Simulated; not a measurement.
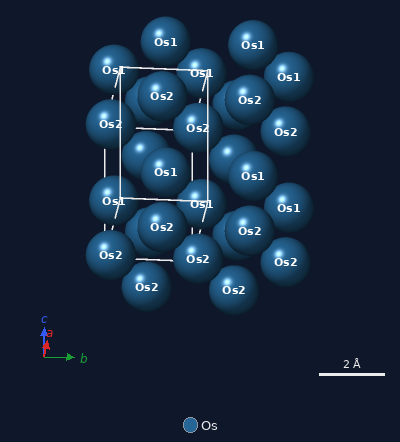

**Figure 1.** The input geometry (spheres-only view of the cell 2 times as large as that of the calculation, set on its symmetry axes, repeated 1 × 2 × 1, seen at an oblique angle; atoms are numbered from 1 in the order of the input). An atom can appear more than once, as a periodic image.

## Os: single-point calculation

The run: single-point calculation of Os (C2/m, 2 atoms in the cell). Method and program: DFT, LDA, all-electron LAPW, scalar-relativistic.

The structure was built on a prototype by a generator; it need not be a known phase. It belongs to a series of runs on one base structure; here: shortest bond scaled by 0.64, LAPW.

Input file
```yaml
crystal:
  lattice:
    - [2.7305981567, 0.0, 0.0]
    - [-1.3652990784, 2.3647673712, 0.0]
    - [0.0, 0.0, 4.4235690139]
  atoms:
    - { symbol: Os, position: [0.2133333333, 0.6066666667, 0.16] }
    - { symbol: Os, position: [0.7866666667, 0.3933333333, 0.84] }
kpoints:
  mp_grid: { grid: [13, 13, 7] }
scf:
  occupations: { method: fermi_dirac, width: 0.05 }
hamiltonian:
  xc: lda
  pseudopotentials: { kind: all_electron, lapw: { basis_error: 0.001 } }
output:
  forces: true
  stress: true
  eigenvalues: true
  populations: true
```

Machine: 1 thread of Arm Neoverse V1, 112 GiB of memory available, shared host.

Run as:
```bash
dft run input.yaml --threads 1 --pin off --max-ram 2048MiB --backend cpu --events-out ev --progress --plain --runs-dir out
```

What the program printed
```
Os: projections on atomic orbitals take those of the free atom 1s2 2s2 2p6 3s2 3p6 3d10 4s2 4p6 4d10 4f14 5s2 5p6 5d6 6s2, of charge +0.00 (hamiltonian.pseudopotentials.projection_atoms)
LAPW: plane waves up to 15.359 Å⁻¹, error target 1.0e-3 eV per atom; small_component_spin mean_spin; Os in spheres of 0.869 Å, 48 of its electrons in bands, Dirac shells [] (how accurate: hamiltonian.pseudopotentials.lapw.basis_error, Limitations)
Engine: dft, aarch64-unknown-linux-gnu
Pseudopotentials: kind: all_electron
Pseudopotential: Os, LAPW, valence charge 48, lapw/all_electron/scalar/gaussian/Os, Koelling and Harmon's equation, gaussian nucleus
Functional definition: SPW92
  exchange = slater_x
  correlation = pw_c
Error: memory limit exceeded: the `scf loop` phase needs 3.01 GiB against the run's memory maximum of 2.00 GiB; largest carriers: full-potential basis 1.43 GiB, wavefunctions 0.59 GiB, full-potential states 0.52 GiB, unmodelled-tail allowance 0.28 GiB, full-potential band sums 0.09 GiB; a smaller basis.ecutwfc or, where none is typed, a larger hamiltonian.pseudopotentials.lapw.basis_error lowers the `full-potential` rows, and so do fewer k-points and bands; a spill directory would not be enough: with 322 of 322 wavefunction blocks spilled the largest phase would still need 2.43 GiB
with nothing else changed it takes a maximum of at least 3.01 GiB, with nothing to spare, and 3.31 GiB leaves up to a tenth: --max-ram 3.31GiB where that set the maximum, else more of the term that did, and with no share typed, where 3.31 GiB is over 0.88 of the host's memory or its container's limit, a share of 0.88 or more that holds the maximum too (--max-ram-frac F), where one does; The budget is ten elevenths of this run's memory maximum, which was set by `override`, `--max-ram`. Only more of that lifts it, as far as the next of its terms, where there is one: `probe`, the memory found free on the host or within its container's limit (plus what this process already holds); `hard-limit-fraction`, `--max-ram-frac`'s share of the host's memory or its container's limit, at most the whole. Or run on fewer --threads (every phase holds memory for each worker), or reduce the deck (k-points, bands, cutoff, basis.xc_grid; a resume cannot: its deck is fixed); --dry-run prints the memory plan (there is none under scf.eigensolver.kind: dense, nor of a phonons: deck that is refused for the q-mesh of its integrals; under relax.cell it leaves out what runs after the relaxation; the manual's page Python interface lists what else it leaves out, under The engine at run.memory_plan())
```

What the run reported

| quantity | value |
| --- | --- |
| outcome | refused by the program |
| space group (tolerance 0.01 Å) | C2/m (12) |

The program refused the input: “memory limit exceeded: the `scf loop` phase needs 3.01 GiB against the run's memory maximum of 2.00 GiB; largest carriers: full-potential basis 1.43 GiB, wavefunctions 0.59 GiB, full-potential states 0.52 GiB, unmodelled-tail allowance 0.28 GiB, full-potential band sums 0.09 GiB …”

Cost: the run behind this (2 atoms in its input) lasted 0.73 s of wall time on one thread of Arm Neoverse V1. The machine was shared, and the program was a development build.
